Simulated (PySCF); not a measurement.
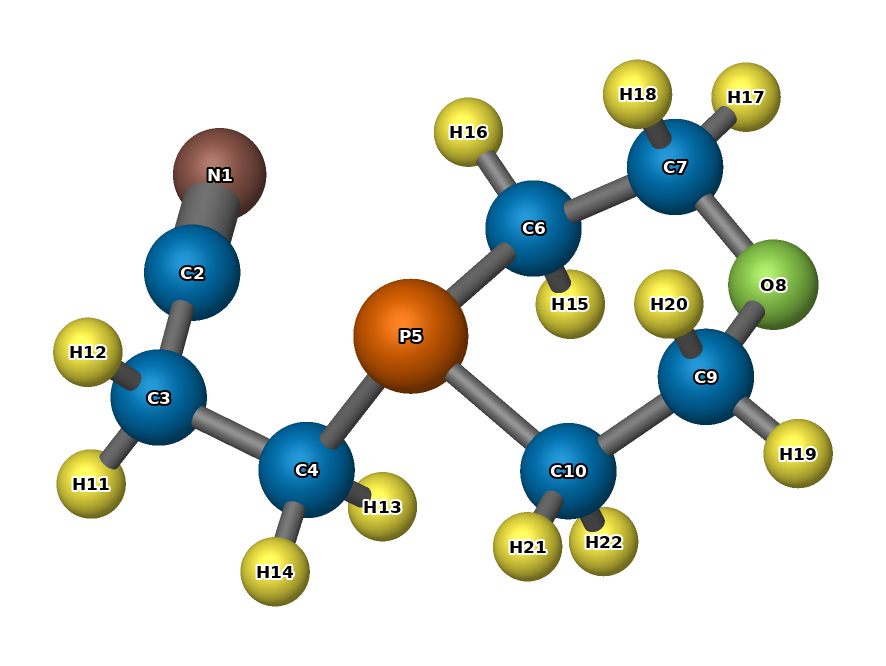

The thickness of each stick grows with its Mayer bond order. The geometry was computed by an optimisation with GFN2-xTB. No frequency run is at hand to confirm it as a minimum. Level of theory: PBE0/pcSseg-1 (PySCF 2.14.0).

List the Mayer bond orders of N1–C2, C2–C3, C3–C4, C4–P5, P5–C6, P5–C10, C6–C7, C7–O8, O8–C9, C9–C10 (bonds between heavy atoms, one of each equivalent set).

```
  bond  Mayer order  length (Å)
 N1–C2         3.02       1.143
 C2–C3         1.01       1.440
 C3–C4         1.03       1.533
 C4–P5         0.93       1.870
 P5–C6         0.95       1.862
P5–C10         0.94       1.863
 C6–C7         1.03       1.530
 C7–O8         0.94       1.407
 O8–C9         0.95       1.406
C9–C10         1.02       1.530
```

The geometry is semi-empirical. Around P such bond lengths and angles can be off by a tenth of an ångström or more and by several degrees, and values that hang on the shape move with them.

The PBE0/pcSseg-1 NMR shielding run behind this (22 atoms in its input) needed 54 s on one thread of Arm Neoverse V1, with a peak memory of 1.1 GiB. The host was shared, so the time is rough.
